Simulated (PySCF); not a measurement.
## Run report: C5H6GeN2O, NMR shielding calculation

System: C5H6GeN2O.
Method: GIAO PBE0/pcSseg-1 NMR shielding, non-relativistic, gas phase (PySCF 2.14.0).

The geometry comes from this level: GFN2-xTB. Figures and captions count atoms from 1; the log counts them from 0 in places.

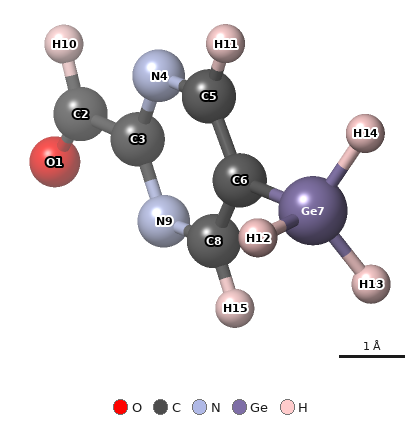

*The structure (ball-and-stick view, seen at a tilt; atoms are numbered from 1 in the order of the input). Sticks mark near contacts.*

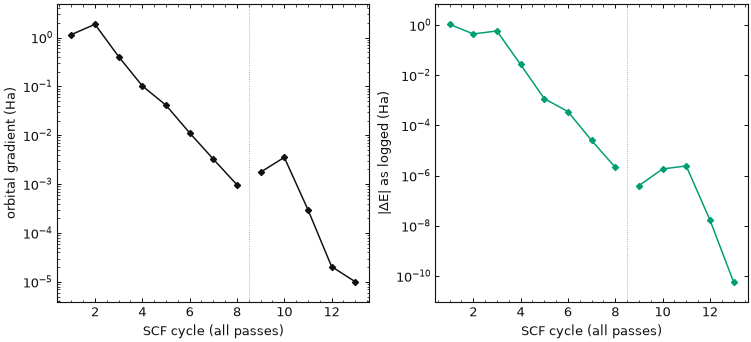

*Convergence of the self-consistent field: orbital gradient and size of the energy change against the SCF cycle. The dotted line marks the change from a coarse to the final integration grid.*

The first 8 cycles use a coarse grid, the final grid takes over at cycle 9, and the field converges after 13 cycles in all.

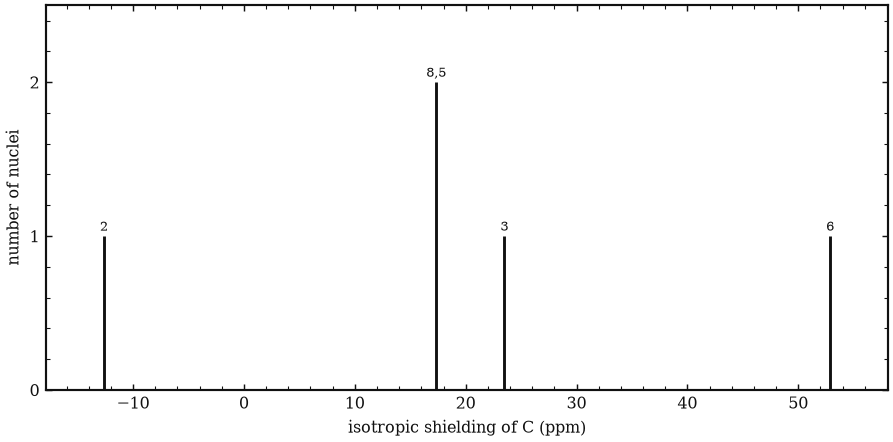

*Isotropic shieldings of the carbon nuclei in this fixed geometry, labelled by atom number; shielding grows to the right, so chemical shift grows to the left.*

The least shielded is C2 (−12.6 ppm), the most shielded C6 (52.9 ppm).

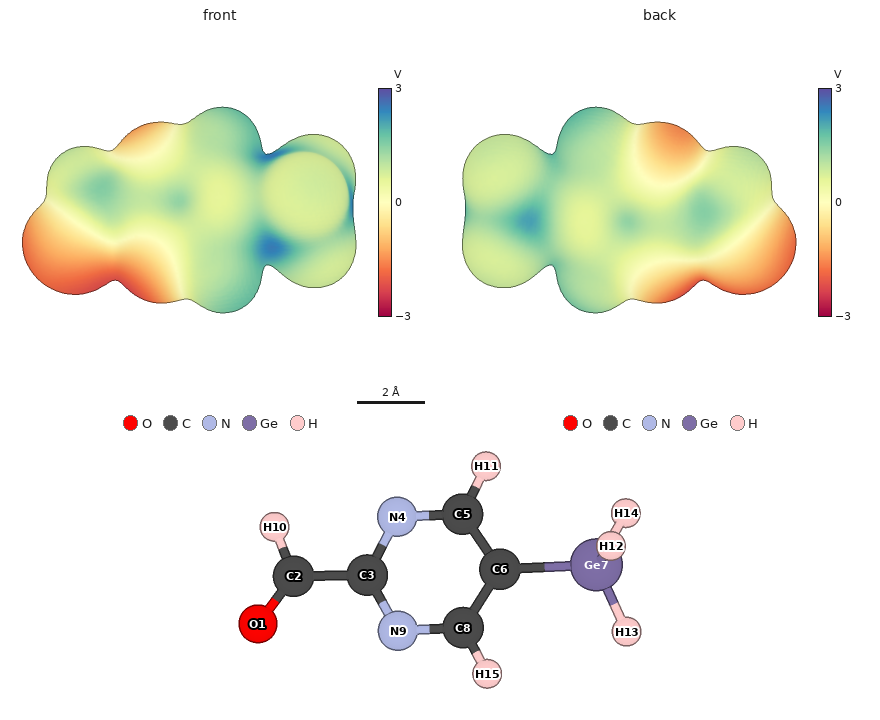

*The electrostatic potential painted on the density surface at 0.004 e/bohr³, seen at a tilt and from behind; red is negative and blue positive. The bare structure is drawn below in the same view.*

Its dipole moment is 4.92 D.

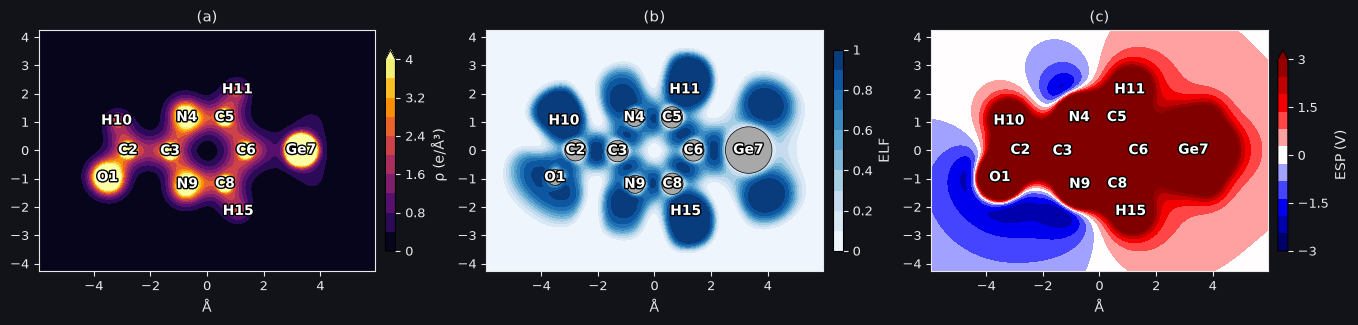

*(a) electron density; (b) ELF; (c) molecular electrostatic potential on the plane of atoms N9, C8 and H15. Grey discs, where drawn, cover atomic cores.*

Atoms in the plane: O, C, N, Ge and H. C–O (1.20 Å): ρ is about 3.4 e/Å³ halfway; the ELF peaks at about 0.85 between the atoms (a multiple bond by its length, whose ELF region spreads away from the axis). C–Ge (1.95 Å): ρ at the midpoint is about 0.87 e/Å³; the ELF peaks at about 0.95 in the valence shell of C, 0.7 Å from its nucleus, and is about 0.70 at the midpoint.

These pictures come from the run below.

The input:
```
{"job": {"xc": "PBE0", "basis": "pcSseg-1", "kind": "nmr", "pop": true}, "charge": 0, "multiplicity": 1}
O      4.018049    -0.628444    -0.611565
C      3.263364     0.245123    -0.292795
C      1.789633     0.104657    -0.143497
N      1.138174     1.205894     0.220225
C     -0.170370     1.112033     0.354599
C     -0.870357    -0.072075     0.131843
Ge    -2.808794    -0.198590     0.311115
C     -0.077487    -1.158588    -0.234216
N      1.230500    -1.076024    -0.371753
H      3.598727     1.275899    -0.071811
H     -0.683355     2.018970     0.656596
H     -3.466007     0.108960    -0.992183
H     -3.177958    -1.582337     0.722415
H     -3.275024     0.786727     1.327865
H     -0.513509    -2.134215    -0.420088
```

The first line tells a small driver script what to run in PySCF; the rest is the geometry in Å.

Launch command:
```bash
OMP_NUM_THREADS=1 python <driver script> task.json out
```

What the program printed:
```
coarse grid: 63568 points
cycle   1  E = -2454.7151476596  dE =  1.075e+00  |g| = 1.146e+00  |ddm| = 3.975e+00
cycle   2  E = -2454.2707935325  dE =  4.444e-01  |g| = 1.863e+00  |ddm| = 3.046e+00
cycle   3  E = -2454.8528588127  dE = -5.821e-01  |g| = 4.056e-01  |ddm| = 2.551e+00
cycle   4  E = -2454.8799020613  dE = -2.704e-02  |g| = 1.023e-01  |ddm| = 3.837e-01
cycle   5  E = -2454.8810835165  dE = -1.181e-03  |g| = 4.115e-02  |ddm| = 1.027e-01
cycle   6  E = -2454.8814421582  dE = -3.586e-04  |g| = 1.118e-02  |ddm| = 4.328e-02
cycle   7  E = -2454.8814675823  dE = -2.542e-05  |g| = 3.249e-03  |ddm| = 1.188e-02
cycle   8  E = -2454.8814697457  dE = -2.163e-06  |g| = 9.698e-04  |ddm| = 3.665e-03
final grid: 134504 points
cycle   9  E = -2454.8814986010  dE =  3.992e-07  |g| = 1.759e-03  |ddm| = 3.457e-03
cycle  10  E = -2454.8814967553  dE =  1.846e-06  |g| = 3.529e-03  |ddm| = 4.245e-03
cycle  11  E = -2454.8814991974  dE = -2.442e-06  |g| = 2.998e-04  |ddm| = 3.044e-03
cycle  12  E = -2454.8814992148  dE = -1.743e-08  |g| = 2.053e-05  |ddm| = 2.524e-04
cycle  13  E = -2454.8814992149  dE = -5.912e-11  |g| = 1.005e-05  |ddm| = 2.589e-05
converged SCF energy = -2454.8814992149

GIAO shielding tensors (ppm)
atom      isotropic    diamagn.    paramagn.     s11        s22        s33       span
  0 O     -413.821     392.801    -806.622  -1155.984   -473.933    388.453   1544.437
  1 C      -12.629     242.289    -254.918    -99.950    -12.621     74.685    174.635
  2 C       23.496     260.107    -236.612    -76.947     19.919    127.515    204.463
  3 N      -76.433     334.683    -411.116   -359.793   -157.572    288.066    647.859
  4 C       17.549     249.730    -232.180   -100.324     11.975    140.997    241.321
  5 C       52.878     270.205    -217.327    -44.645     21.403    181.876    226.522
  6 Ge    1570.937    2753.868   -1182.932   1484.789   1558.290   1669.731    184.942
  7 C       17.136     250.199    -233.064   -100.108     10.459    141.056    241.164
  8 N      -74.004     333.323    -407.327   -379.742   -143.994    301.724    681.466
  9 H       21.264      25.571      -4.307     19.308     21.478     23.005      3.697
 10 H       22.339      32.153      -9.813     17.350     20.595     29.073     11.722
 11 H       27.498      28.221      -0.723     21.445     22.003     39.045     17.601
 12 H       27.555      28.397      -0.842     20.625     22.880     39.161     18.536
 13 H       27.569      28.370      -0.801     20.674     22.902     39.132     18.458
 14 H       22.259      32.316     -10.057     17.041     20.675     29.061     12.021
```

Key numbers:

| quantity | value |
| --- | --- |
| outcome | converged |
| total energy | −2454.881499 hartree |
| HOMO | −7.69 eV |
| LUMO | −2.56 eV |
| dipole moment | 4.92 D |
| isotropic shielding, O | −413.8 ppm |
| isotropic shielding, C | −12.6 to 52.9 ppm |
| isotropic shielding, N | −76.4 to −74.0 ppm |
| isotropic shielding, Ge | 1570.9 ppm |
| isotropic shielding, H | 21.3 to 27.6 ppm |
| hardware | 1 CPU thread, shared host |
| wall time | 41 s |
| peak memory | 1 GiB |

Notes:

Spin–orbit coupling is left out, which matters for the heavy atoms.

Hardware used: one thread of AMD EPYC 7B13. The machine was shared with other jobs.
